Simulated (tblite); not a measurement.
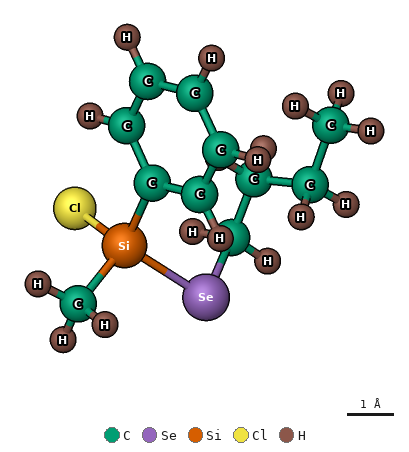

This is the input geometry for a relaxation of C$_{11}$H$_{17}$ClSeSi. A ball-and-stick model, seen from a free direction.

All numbers below come from tblite 0.8.0, GFN2-xTB geometry optimisation, gas phase.

```xyz
31

C     2.3355    2.0323   -0.6750
C     2.5037    0.6444   -0.1031
C     2.0563   -0.4479   -1.0574
C     2.1820   -1.8363   -0.4983
Se    1.0563   -2.1842    1.1079
Si   -1.0306   -1.9861    0.1254
C    -2.2432   -2.8181    1.3210
Cl   -1.0554   -2.9341   -1.6711
C    -1.4284   -0.1562   -0.1476
C    -1.1379    0.7673    0.8556
C    -1.4209    2.1093    0.6881
C    -2.0136    2.5509   -0.4801
C    -2.3235    1.6509   -1.4739
C    -2.0264    0.3059   -1.3211
H     2.6517    2.7968    0.0405
H     2.9048    2.1509   -1.5751
H     1.2803    2.2177   -0.9042
H     3.5584    0.4707    0.1544
H     1.9319    0.5600    0.8374
H     2.6550   -0.3955   -1.9665
H     1.0033   -0.2544   -1.3380
H     1.8986   -2.5975   -1.2220
H     3.2093   -2.0280   -0.1413
H    -3.2675   -2.7830    0.9483
H    -2.2151   -2.3257    2.2957
H    -1.9899   -3.8655    1.4794
H    -0.6621    0.4271    1.7624
H    -1.1791    2.8134    1.4800
H    -2.2266    3.6039   -0.6162
H    -2.7828    1.9910   -2.3895
H    -2.2601   -0.3916   -2.1070
```

> Predict the outcome.

The energy falls by 3.48 kJ/mol in 59 geometry steps. H16 moves most after the best rigid fit: 0.16 Å. By element the largest moves are H 0.16 Å, C 0.12 Å, Cl 0.05 Å, Si 0.03 Å, Se 0.03 Å. Near-neighbour distances that change, for instance: C1–H16 1.072 → 1.088 Å, C3–C4 1.502 → 1.518 Å, C4–Se5 1.992 → 1.978 Å, C3–H21 1.107 → 1.093 Å. Cost: 2.3 s on 2 threads of Intel(R) Xeon(R) Platinum 8259CL CPU @ 2.50GHz (shared host).

History of the run:

| step | E − E(0), kJ/mol |
| --- | --- |
| 0 | 0.00 |
| 1 | -2.74 |
| 2 | -2.95 |
| 3 | -3.05 |
| 4 | -3.11 |
| 5 | -3.13 |
| 6 | -3.15 |
| 7 | -3.16 |
| 8 | -3.17 |
| 9 | -3.18 |
| 10 | -3.18 |
| 13 | -3.20 |
| 15 | -3.20 |
| 18 | -3.21 |
| 20 | -3.23 |
| 23 | -3.24 |
| 25 | -3.26 |
| 28 | -3.29 |
| 31 | -3.31 |
| 33 | -3.32 |
| 36 | -3.34 |
| 38 | -3.35 |
| 41 | -3.38 |
| 44 | -3.41 |
| 46 | -3.42 |
| 49 | -3.44 |
| 51 | -3.45 |
| 54 | -3.46 |
| 56 | -3.47 |
| 59 | -3.48 |

Final geometry:

```xyz
31

C     2.2178    2.0289   -0.6807
C     2.4812    0.6450   -0.1034
C     2.0377   -0.4602   -1.0557
C     2.1899   -1.8483   -0.4617
Se    1.0635   -2.1759    1.1304
Si   -1.0144   -1.9795    0.1462
C    -2.2544   -2.8388    1.3045
Cl   -1.0097   -2.9144   -1.6680
C    -1.4144   -0.1435   -0.1249
C    -1.1060    0.7817    0.8689
C    -1.3683    2.1275    0.6933
C    -1.9462    2.5713   -0.4849
C    -2.2596    1.6629   -1.4820
C    -1.9957    0.3171   -1.3024
H     2.5470    2.7993    0.0126
H     2.7519    2.1599   -1.6198
H     1.1544    2.1664   -0.8677
H     3.5459    0.5306    0.1132
H     1.9380    0.5367    0.8389
H     2.6390   -0.4185   -1.9689
H     0.9959   -0.2937   -1.3424
H     1.9221   -2.6189   -1.1858
H     3.2112   -2.0201   -0.1187
H    -3.2712   -2.7320    0.9403
H    -2.2025   -2.4092    2.3000
H    -2.0337   -3.8990    1.3881
H    -0.6448    0.4383    1.7849
H    -1.1173    2.8325    1.4722
H    -2.1492    3.6227   -0.6268
H    -2.7080    2.0040   -2.4036
H    -2.2360   -0.3844   -2.0877
```

The end point in the same view:

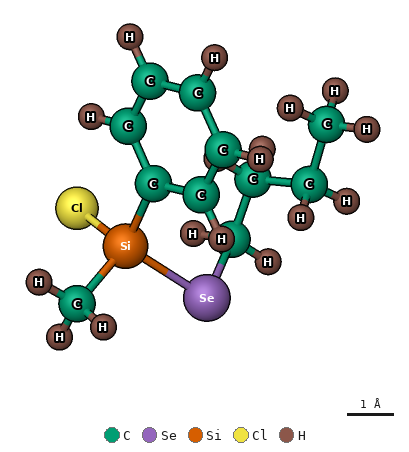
